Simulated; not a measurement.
## H-SiSi-Cl chair bilayer (like faces together) in a perpendicular field

Aim: how the H-SiSi-Cl chair bilayer (like faces together) screens a field along its normal, and what the field does to its bands. A positive field points along +c.

Calculated with an electronic-structure code; plane-wave DFT, RPBE-D3(BJ), built-in PAW (set soft_1); PAW set soft_1, in the first sound run; inputs show where later runs differ.

### Step 1. Starting point

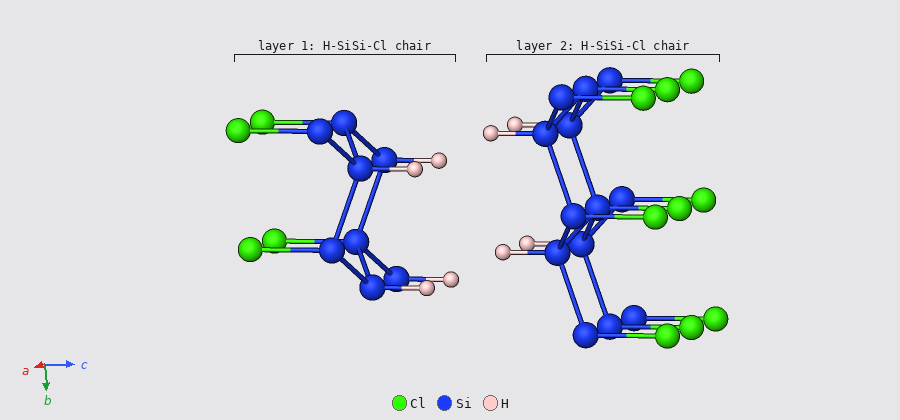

Start, viewed from the side, with the c axis across the page; chlorine green, silicon blue, hydrogen pink. 2×2×1 cells are drawn. Some periodic images of atoms are drawn too.

The cell holds 8 atoms: 2 Cl, 4 Si and 2 H. Cell: a = 3.663 Å, b = 3.663 Å, c = 52.780 Å, α = 90.0°, β = 90.0°, γ = 120.0°. Regions: layer 1: H-SiSi-Cl chair, 4 atoms (1 Cl, 2 Si and 1 H); layer 2: H-SiSi-Cl chair, 4 atoms (1 Cl, 2 Si and 1 H). Vacuum lies along c.

### Step 2. Relaxing the slab

The starting cell is a guess, so the in-plane lattice and the atoms are relaxed first, with the slab cut off from its images along the normal.

File input.yaml:

```yaml
crystal:
  lattice:
    - [3.663, 0.0, 0.0]
    - [-1.8315, 3.1722510541, 0.0]
    - [0.0, 0.0, 52.7800000018]
  atoms:
    - { symbol: Cl, position: [0.6666666667, 0.3333333333, 0.3969306555] }
    - { symbol: Si, position: [0.6666666667, 0.3333333333, 0.4372868511] }
    - { symbol: Si, position: [0.3333333333, 0.6666666667, 0.4513073134] }
    - { symbol: H, position: [0.3333333333, 0.6666666667, 0.4782114437] }
    - { symbol: Cl, position: [0.0, 0.0, 0.6030693445] }
    - { symbol: Si, position: [0.0, 0.0, 0.5627131489] }
    - { symbol: Si, position: [0.6666666667, 0.3333333333, 0.5486926866] }
    - { symbol: H, position: [0.6666666667, 0.3333333333, 0.5217885563] }
  periodic: [true, true, false]
kpoints:
  mp_grid: { grid: [12, 12, 1] }
hamiltonian:
  xc: rpbe
  dispersion: d3bj
  pseudopotentials: { kind: paw, paw: { folder: soft_1 } }
scf:
  occupations: { method: fermi_dirac, width: 0.05 }
  convergence: { dr2_threshold: 1.0e-09 }
relax:
  f_tol: 0.004
  max_steps: 90
  cell: {}
output:
  write_potential: true
  write_density: true
  volumetric_format: npy
```

The run is started by

```sh
$ dft run input.yaml --threads 4 --pin off --max-ram 6144MiB --backend cpu --events-out ev --progress --plain --runs-dir out
```

Numbers of over 12 decimals in the logs are rounded to 6 here.

Log:

```text
Warning: relax.cell: scf.convergence.dr2_threshold = 1e-9 eV is looser than the 1.83497012567e-10 eV advised for a relaxation that steers and ends on the stress (1e-10 eV for each atom of the cell: 8, times the square of relax.cell.stress_2d_tol = 0.05 N/m over 20.9 Å (the atoms' height at the walk's start and 5 Å past either face), 2.395e-2 GPa, over a crystal's default 0.05). What an SCF threshold leaves in a stress goes as its square root, and in the free energy as the threshold itself, and one threshold admits the most on a small cell: [figures from the program's tests cut] Set scf.convergence.dr2_threshold to 1.83497012567e-10 eV or tighter. [rest of the remark cut]
Engine: dft, aarch64-unknown-linux-gnu
Pseudopotentials: kind: paw
Pseudopotential: Cl, paw, valence charge 7, recommended cutoff 420 eV (normal), soft_1/Cl.paw
Pseudopotential: Si, paw, valence charge 4, recommended cutoff 420 eV (normal), soft_1/Si.paw
Pseudopotential: H, paw, valence charge 1, recommended cutoff 420 eV (normal), soft_1/H.paw
Functional definition: RPBE
  parameter kappa = 0.804
  parameter beta = 0.066725
  exchange = rpbe_x(kappa = kappa, mu = beta*pi^2/3)
  correlation = pbe_c(beta = beta)
Crystal: 8 atoms, lattice volume = 613.301 Å³
Basis set: ecut = 420 eV, 11913 PW (Γ), exchange–correlation on 50×50×720 points (8 copies of the dense FFT grid, shifted against one another)
Bands: 24, of which v1, the nominal top of the filled ones, is band 16 counted from 1 (15 counted from 0)
Symmetry: 6 space group operations
Space group: P3m1 (ITA 156), of the structure as read, at distance tolerance 8.5e-5 Å
k-points: 19 of 144 (time reversal used)
Non-local potential: Cl, projectors of the file, l = 0: 2, l = 1: 2, l = 2: 1
Non-local potential: Si, projectors of the file, l = 0: 2, l = 1: 2, l = 2: 1
Non-local potential: H, projectors of the file, l = 0: 2, l = 1: 1
PAW form: soft (Blöchl's): semilocal exchange-correlation on the pseudo side does not see the compensation charge
PAW frozen core: Cl, regenerated for the run's functional, and the local potential with it (the file was generated under x = pbe(κ = 0.804, μ = 0.219515), c = pbe(β = 0.066725))
PAW frozen core: Si, regenerated for the run's functional, and the local potential with it (the file was generated under x = pbe(κ = 0.804, μ = 0.219515), c = pbe(β = 0.066725))
PAW one-centre angular grid: Cl, 110 points (default); XC on 64 Gauss nodes
PAW one-centre angular grid: Si, 110 points (default); XC on 64 Gauss nodes
PAW one-centre angular grid: H, 110 points (default); XC on 64 Gauss nodes
Initial density: superposition of atomic densities (neutral atoms: chi_scale 0, normalization atom)
Initial wavefunctions: pseudopotential atomic-orbital guess
Functional: x = rpbe, c = pbe(β = 0.066725)
SCF iter   1: F=—  HF=-4762.268315 eV  |F-HF|=—  |Δ(HF+E_count)|=         —  Δρ=2.88e-2  dr2=4.43e0  ethr=3.10e-3  ⟨swp⟩=19.8  Hψ=5283  notcnv=0  defer=1
preconditioner: auto → Resta (q_TF=auto, 1.668 Å⁻¹)  ε∞=1.7  [insulator: Δε(μ)=2.069 eV  Ē_g=10.164 eV  σ=0.050 eV  W_gap=1.00  n_scr=28 (ndim 8)  ℏωp=8.5 eV  f_vac=0.721  D(μ)=0.00/eV (n_scr^D=0)  ε∞_Penn≈1.7  vacuum switching on, ρ_ref=7.5e-3 e/Å³]
SCF iter   2: F=—  HF=-4761.227164 eV  |F-HF|=—  |Δ(HF+E_count)|=    1.04e0  Δρ=1.30e-2  dr2=9.21e-1  ethr=3.10e-3  ⟨swp⟩=3.5  Hψ=1030  notcnv=0  defer=57
SCF iter   3: F=—  HF=-4761.066050 eV  |F-HF|=—  |Δ(HF+E_count)|=   1.61e-1  Δρ=2.53e-3  dr2=2.57e-1  ethr=2.88e-3  ⟨swp⟩=4.4  Hψ=996  notcnv=0  defer=57
SCF iter   4: F=—  HF=-4761.028311 eV  |F-HF|=—  |Δ(HF+E_count)|=   3.77e-2  Δρ=1.02e-3  dr2=2.24e-2  ethr=8.03e-4  ⟨swp⟩=4.0  Hψ=928  notcnv=0  defer=52
SCF iter   5: F=—  HF=-4761.028980 eV  |F-HF|=—  |Δ(HF+E_count)|=   6.70e-4  Δρ=4.95e-4  dr2=1.29e-3  ethr=7.00e-5  ⟨swp⟩=3.2  Hψ=921  notcnv=0  defer=49
SCF iter   6: F=—  HF=-4761.030110 eV  |F-HF|=—  |Δ(HF+E_count)|=   1.13e-3  Δρ=1.18e-4  dr2=9.95e-5  ethr=4.04e-6  ⟨swp⟩=3.6  Hψ=976  notcnv=0  defer=49
SCF iter   7: F=—  HF=-4761.030297 eV  |F-HF|=—  |Δ(HF+E_count)|=   1.87e-4  Δρ=2.97e-5  dr2=6.99e-6  ethr=3.11e-7  ⟨swp⟩=2.8  Hψ=837  notcnv=0  defer=49
SCF iter   8: F=—  HF=-4761.030309 eV  |F-HF|=—  |Δ(HF+E_count)|=   1.19e-5  Δρ=9.48e-6  dr2=1.13e-6  ethr=2.19e-8  ⟨swp⟩=2.8  Hψ=837  notcnv=0  defer=49
SCF iter   9: F=—  HF=-4761.030330 eV  |F-HF|=—  |Δ(HF+E_count)|=   2.07e-5  Δρ=8.24e-6  dr2=3.03e-6  ethr=3.53e-9  ⟨swp⟩=3.0  Hψ=907  notcnv=0  defer=49  recentre
SCF iter  10: F=—  HF=-4761.030330 eV  |F-HF|=—  |Δ(HF+E_count)|=   4.27e-7  Δρ=1.56e-6  dr2=2.36e-8  ethr=3.53e-9  ⟨swp⟩=2.8  Hψ=623  notcnv=0  defer=49
SCF iter  11: F=—  HF=-4761.030330 eV  |F-HF|=—  |Δ(HF+E_count)|=   3.91e-8  Δρ=5.28e-7  dr2=2.33e-9  ethr=7.37e-11  ⟨swp⟩=3.2  Hψ=982  notcnv=0  defer=49
SCF iter  12: F=-4761.030330 eV  HF=-4761.030330 eV  |F-HF|=1.57e-10  |Δ(HF+E_count)|=   2.43e-9  Δρ=2.18e-7  dr2=7.07e-10  ethr=3.13e-12  ⟨swp⟩=12.5  Hψ=3511  notcnv=0
SCF 1 converged in 12 iterations: F = -4761.030330 eV  dr2 = 7.07e-10
  greatest PAW one-centre occupation: 0.910 electrons in one spin orbital (limit 2), on the Cl atom at site 4 (counted from 0), in its partial waves of l = 0
relax step   1: F+E_penalty+E_count = -4761.03032964 eV  Δ(F+E_penalty+E_count) = +0.000e0 eV  max|allowed force component| = 1.771e0 eV/Å  Δτ_max = 0.0000 Å  P = +8.238 N/m  Ω = 613.301 Å³  fix = [c, alpha, beta]  reactions: c +0.000 N/m  (12 SCF iters, accepted)
Crystal: 8 atoms, lattice volume = 642.593 Å³
Basis set: ecut = 420 eV, 12621 PW (Γ), exchange–correlation on 50×50×720 points (8 copies of the dense FFT grid, shifted against one another)
Initial density: handed on by an earlier stage of this run
Initial wavefunctions: those handed on with the density
iter 1 solved again at ethr=1.54e-3 eV; its pass at ethr=3.10e-3 eV (dr2=4.93e-1 eV) is discarded
SCF iter   1: F=—  HF=-4761.501062 eV  |F-HF|=—  |Δ(HF+E_count)|=         —  Δρ=9.51e-3  dr2=5.19e-1  ethr=1.54e-3  ⟨swp⟩=1.6  Hψ=4395  notcnv=0
preconditioner: auto → Resta (q_TF=auto, 1.655 Å⁻¹)  ε∞=1.7  [insulator: Δε(μ)=1.865 eV  Ē_g=9.991 eV  σ=0.050 eV  W_gap=1.00  n_scr=26 (ndim 8)  ℏωp=8.3 eV  f_vac=0.733  D(μ)=0.00/eV (n_scr^D=0)  ε∞_Penn≈1.7  vacuum switching on, ρ_ref=7.2e-3 e/Å³]
SCF iter   2: F=—  HF=-4761.428753 eV  |F-HF|=—  |Δ(HF+E_count)|=   7.23e-2  Δρ=3.73e-3  dr2=1.36e-1  ethr=1.54e-3  ⟨swp⟩=5.1  Hψ=1274  notcnv=0  defer=12
SCF iter   3: F=—  HF=-4761.420695 eV  |F-HF|=—  |Δ(HF+E_count)|=   8.06e-3  Δρ=2.64e-3  dr2=6.69e-2  ethr=4.26e-4  ⟨swp⟩=5.0  Hψ=1055  notcnv=0  defer=39
[...]
relax step   8: F+E_penalty+E_count = -4761.49857663 eV  Δ(F+E_penalty+E_count) = -3.700e-5 eV  max|allowed force component| = 3.440e-2 eV/Å  Δτ_max = 0.0436 Å  P = -0.018 N/m  Ω = 667.407 Å³  energy of the carried Pulay correction = -2.195e-3 eV  fix = [c, alpha, beta]  reactions: c -0.000 N/m  (10 SCF iters, accepted)
relax step   9: F+E_penalty+E_count = -4761.49864106 eV  Δ(F+E_penalty+E_count) = -6.443e-5 eV  max|allowed force component| = 2.491e-2 eV/Å  Δτ_max = 0.0175 Å  P = +0.004 N/m  Ω = 667.669 Å³  energy of the carried Pulay correction = -2.205e-3 eV  fix = [c, alpha, beta]  reactions: c +0.000 N/m  (9 SCF iters, accepted)
relax step  10: F+E_penalty+E_count = -4761.49866081 eV  Δ(F+E_penalty+E_count) = -1.975e-5 eV  max|allowed force component| = 1.640e-2 eV/Å  Δτ_max = 0.0263 Å  P = +0.042 N/m  Ω = 668.014 Å³  energy of the carried Pulay correction = -2.219e-3 eV  fix = [c, alpha, beta]  reactions: c +0.000 N/m  (10 SCF iters, accepted)
relax step  11: F+E_penalty+E_count = -4761.49868351 eV  Δ(F+E_penalty+E_count) = -2.270e-5 eV  max|allowed force component| = 3.559e-3 eV/Å  Δτ_max = 0.0117 Å  P = +0.006 N/m  Ω = 667.953 Å³  energy of the carried Pulay correction = -2.216e-3 eV  fix = [c, alpha, beta]  reactions: c +0.000 N/m  (9 SCF iters, accepted)
Basis set: ecut = 420 eV, 13029 PW (Γ), exchange–correlation on 54×54×720 points (8 copies of the dense FFT grid, shifted against one another)
Initial wavefunctions: pseudopotential atomic-orbital guess (no wavefunctions were taken with the density)
iter 1 solved again at ethr=1.43e-6 eV; its pass at ethr=3.10e-3 eV (dr2=4.57e-4 eV) is discarded
SCF iter   1: F=—  HF=-4761.497222 eV  |F-HF|=—  |Δ(HF+E_count)|=         —  Δρ=1.29e-4  dr2=4.82e-6  ethr=1.43e-6  ⟨swp⟩=5.2  Hψ=6883  notcnv=0
preconditioner: auto → Resta (q_TF=auto, 1.644 Å⁻¹)  ε∞=1.7  [insulator: Δε(μ)=1.376 eV  Ē_g=10.069 eV  σ=0.050 eV  W_gap=1.00  n_scr=26 (ndim 8)  ℏωp=8.1 eV  f_vac=0.761  D(μ)=0.00/eV (n_scr^D=0)  ε∞_Penn≈1.7  vacuum switching on, ρ_ref=7.4e-3 e/Å³]
SCF iter   2: F=—  HF=-4761.500079 eV  |F-HF|=—  |Δ(HF+E_count)|=   2.86e-3  Δρ=6.45e-5  dr2=1.21e-6  ethr=1.51e-8  ⟨swp⟩=3.2  Hψ=1019  notcnv=0
SCF iter   3: F=—  HF=-4761.501405 eV  |F-HF|=—  |Δ(HF+E_count)|=   1.33e-3  Δρ=9.41e-6  dr2=1.33e-6  ethr=3.78e-9  ⟨swp⟩=3.5  Hψ=992  notcnv=0
SCF iter   4: F=—  HF=-4761.501431 eV  |F-HF|=—  |Δ(HF+E_count)|=   2.65e-5  Δρ=3.67e-6  dr2=2.18e-8  ethr=3.78e-9  ⟨swp⟩=1.9  Hψ=593  notcnv=0
SCF iter   5: F=—  HF=-4761.501442 eV  |F-HF|=—  |Δ(HF+E_count)|=   1.08e-5  Δρ=8.76e-7  dr2=1.10e-8  ethr=6.80e-11  ⟨swp⟩=3.8  Hψ=1162  notcnv=0
SCF iter   6: F=—  HF=-4761.501441 eV  |F-HF|=—  |Δ(HF+E_count)|=   2.97e-7  Δρ=3.84e-7  dr2=1.52e-9  ethr=3.45e-11  ⟨swp⟩=2.5  Hψ=748  notcnv=0
SCF iter   7: F=-4761.501442 eV  HF=-4761.501442 eV  |F-HF|=8.02e-8  |Δ(HF+E_count)|=   2.25e-7  Δρ=1.62e-7  dr2=8.00e-10  ethr=3.13e-12  ⟨swp⟩=19.6  Hψ=4435  notcnv=0
SCF 12 converged in 7 iterations: F = -4761.501442 eV  dr2 = 8.00e-10
relax step  12: F+E_penalty+E_count = -4761.50144178 eV  Δ(F+E_penalty+E_count) = -2.758e-3 eV  max|allowed force component| = 2.744e-3 eV/Å  Δτ_max = 0.0000 Å  P = +0.025 N/m  Ω = 667.953 Å³  fix = [c, alpha, beta]  reactions: c +0.000 N/m  stress off target by 2.54e-2 N/m on what of the cell is left free  SCF on the basis re-selected at this cell (its energy is not comparable with the rows above)  (7 SCF iters)
basis re-selected at this cell: Δ(F+E_penalty+E_count) = -2.758e-3 eV, ΔP = +0.019 N/m vs the last step (what re-selecting the basis moved, of the pressure what is left beyond the Pulay correction that the steps carried, after the strain that the cell walked since its last selection, with what the two solves' SCF thresholds leave and, on support functions, any second-order correction that the steps lacked; it is no measure of the basis error at this ecutwfc). The dense FFT grid was sized anew with the basis: this SCF ran on 27×27×360 points, the steps before it on 25×25×360, so part of this shift can come from that change (see relax.cell in the input reference). [rest of the remark cut]
WARN: The input density's exchange-correlation potential varies sharply where the density is thin. Do not read a vacuum level from v_tot or v_xc, or from such a field of the output density. On a cell that repeats whose density bears no net charge and no dipole along the vacuum's axis use v_es (v_loc + v_h of the components); under efield.dipole_correction with no amplitude use v_es + v_field, which holds any external [...]
SCF converged after 7 iterations
Free energy (F): -4761.501442 eV
Harris-Foulkes:  -4761.501442 eV  (|F-HF|=8.02e-8)
Internal energy: -4761.501442 eV  (E = F + TS)
E sigma→0 (E₀):  -4761.501442 eV
Entropy (-TS):   -0.000000 eV (-0.000 meV/atom)
Fermi energy:    -5.186204 eV
--- Per-component energies (eV) ---
  E_band       = -370.613689
  E_kinetic    = 499.945996
  E_local      = -69092.540329  (includes V_loc(G=0)·N_el)
  E_nonlocal   = 152.445779
  E_hartree    = 34264.804795
  E_xc         = -461.321280
  E_vxc        = -448.375413  (∫ρ·V_xc dr)
  E_paw        = -3384.278157  (= ΣΔE_a)
  E_vpaw       = -11.697544  (= ΣTr[D̂ρ^β])
  E_aug_tail   = -0.001583  (compensation charges beyond the density's cutoff)
  E_ewald      = 33264.847354
  E_disp       = -5.224232  (pairwise vdW)
  E_core_change = -0.179786  (= ΣΔE_core)
  E_smearing   = -0.000000  (= −TS)
  E_closure    = -0.000000  (closes the sum)
  Σ components = -4761.501442   (vs F -4761.501442, Δ=0.00e0)
--- Forces (eV/Å), atoms counted from 1 ---
  atom   1  Cl    -0.00000000    -0.00000000     0.00113363
  atom   2  Si     0.00000000     0.00000000    -0.00062294
  atom   3  Si     0.00000000    -0.00000000     0.00050875
  atom   4  H      0.00000000     0.00000000    -0.00088741
  atom   5  Cl    -0.00000000    -0.00000000    -0.00224770
  atom   6  Si     0.00000000     0.00000000     0.00019059
  atom   7  Si     0.00000000    -0.00000000     0.00274185
  atom   8  H      0.00000000    -0.00000000    -0.00083179
  max |Σ_I F_I| component: 1.50e-5 eV/Å
--- 2D stress c σ (N/m, compression-positive) ---
        0.025397      -0.000000      -0.000000
       -0.000000       0.025397      -0.000000
       -0.000000      -0.000000       0.000000
  P = ½ c Tr σ = 0.0254 N/m
--- Band table (eV; the first three rows and the last of 19) ---
  k-point 0: bands = [... 12 lower, -5.9889, -5.9889, -5.9007, -5.9007, -4.5250, -3.6341, -2.2751, -2.2751, ... 4 higher]
  k-point 1: bands = [... 12 lower, -6.4671, -6.3888, -6.1357, -6.0213, -4.1996, -3.2716, -2.3314, -2.1557, ... 4 higher]
  k-point 2: bands = [... 12 lower, -7.3636, -6.9772, -6.4444, -6.2999, -3.9445, -3.1315, -2.5111, -1.8771, ... 4 higher]
  k-point 18: bands = [... 12 lower, -8.4975, -8.3191, -8.1721, -7.9448, -2.8456, -2.2940, -1.6395, -0.9150, ... 4 higher]
  the weakly bound empty levels are not read free of the cell's end (no_gap_told)
--- Relaxed structure (11 steps of the walk, 11 accepted, 1 SCFs on fresh bases) ---
  F+E_penalty+E_count = -4761.50144178 eV   max|allowed force component| = 2.744e-3 eV/Å   (the final SCF, on the basis selected at the relaxed cell)
  cell:  # Å, volume = 667.9527 Å³
    - [3.822723, 0.0, 0]
    - [-1.911362, 3.310575, 0]
    - [0, 0, 52.7800000018]
  atoms:
    - { symbol: Cl, position: [0.666667, 0.333333, 0.415301] }
    - { symbol: Si, position: [0.666667, 0.333333, 0.454417] }
    - { symbol: Si, position: [0.333333, 0.666667, 0.468013] }
    - { symbol: H, position: [0.333333, 0.666667, 0.496214] }
    - { symbol: Cl, position: [-2.2798227802479686e-18, -9.251858538489117e-17, 0.584666] }
    - { symbol: Si, position: [-9.50213648038767e-19, -9.251858538489117e-17, 0.545556] }
    - { symbol: Si, position: [0.666667, 0.333333, 0.532007] }
    - { symbol: H, position: [0.666667, 0.333333, 0.503826] }
```

Wall time 2.9 min (4 threads of Arm Neoverse N1, shared host); peak memory 1 GiB.

Step by step:

| step | energy less that of the first step (eV) | largest force component (eV/Å) | volume (Å³) |
| --- | --- | --- | --- |
| 1 | 0.0000 | 1.7706 | 613.30 |
| 2 | -0.3832 | 0.5533 | 642.59 |
| 3 | -0.4461 | 0.0971 | 658.15 |
| 4 | -0.4556 | 0.1080 | 664.91 |
| 5 | -0.4618 | 0.1222 | 666.83 |
| 6 | -0.4667 | 0.0716 | 666.45 |
| 7 | -0.4682 | 0.0178 | 666.81 |
| 8 | -0.4682 | 0.0344 | 667.41 |
| 9 | -0.4683 | 0.0249 | 667.67 |
| 10 | -0.4683 | 0.0164 | 668.01 |
| 11 | -0.4684 | 0.0036 | 667.95 |
| 12* | -0.4711 | 0.0027 | 667.95 |

Relaxation steps marked * repeat the geometry before them on a plane-wave basis chosen anew for their cell, so energy and pressure can jump there.

The run keeps the 6 symmetry operations that it works with, so distortions that break them were not tested.

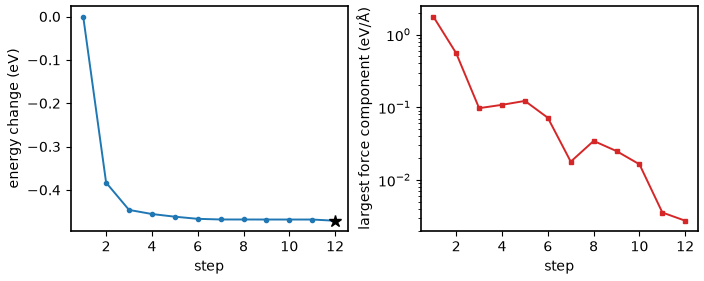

Energy and largest force along the relaxation. Stars mark steps on a basis chosen anew.

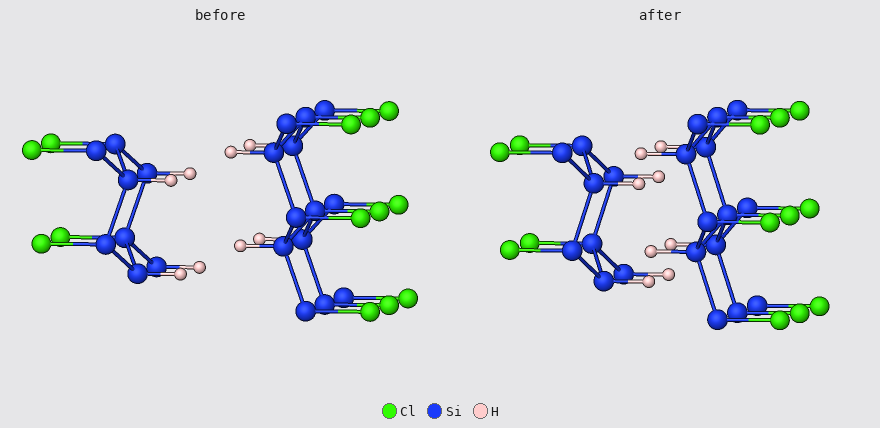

The structure before and after the relaxation, drawn at the same scale.

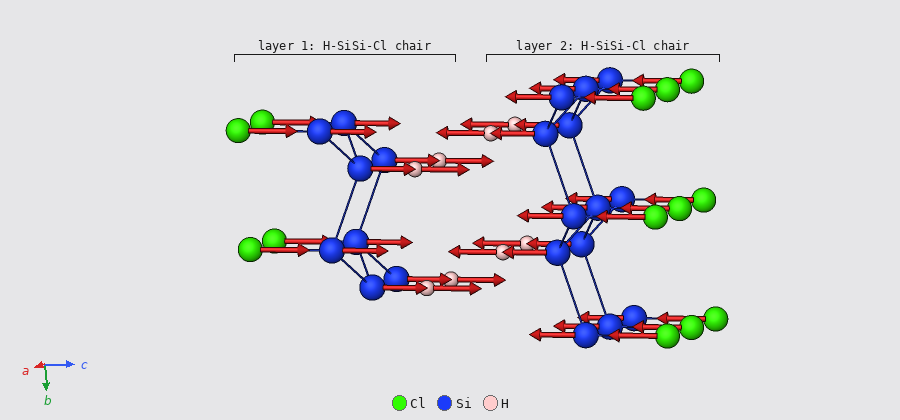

Displacements in the relaxation, exaggerated, measured against the changing cell; the longest in the cell stands for 0.97 Å. 2×2×1 cells are drawn. Some periodic images of atoms are drawn too.

| cell as run | before | after | change |
| --- | --- | --- | --- |
| a (Å) | 3.663 | 3.823 | +4.4 % |
| b (Å) | 3.663 | 3.823 | +4.4 % |

The atoms that moved most (Å, along periodic axes as changes of fractional coordinates times the final cell, across vacuum about the mean position):

| atom | dx | dy | dz | length |
| --- | --- | --- | --- | --- |
| Cl5 | 0.000 | 0.000 | -0.971 | 0.971 |
| Cl1 | 0.000 | 0.000 | 0.970 | 0.970 |
| H4 | 0.000 | 0.000 | 0.950 | 0.950 |
| H8 | 0.000 | 0.000 | -0.948 | 0.948 |
| Si6 | 0.000 | 0.000 | -0.906 | 0.906 |
| Si2 | 0.000 | 0.000 | 0.904 | 0.904 |
| Si3 | 0.000 | 0.000 | 0.882 | 0.882 |
| Si7 | 0.000 | 0.000 | -0.881 | 0.881 |

The lattice constant a goes from 3.663 to 3.823 Å.

(Continued in part 2 of 4.)

[Logs are printed without paths, hosts, clocks, repeated set-up lines and the standing remarks that a program may print on its own settings, such as how far it seeks lower states.]

[Hosts, paths, dates, database ids (printed as entryN), source tags and the programs' standing remarks are cut or masked in the printed files.]

[Maps of the electrostatic potential energy from the program leave out the sawtooth potential of an applied field or a dipole correction, so their vacuum need not be flat; planar profiles and work functions include it.]
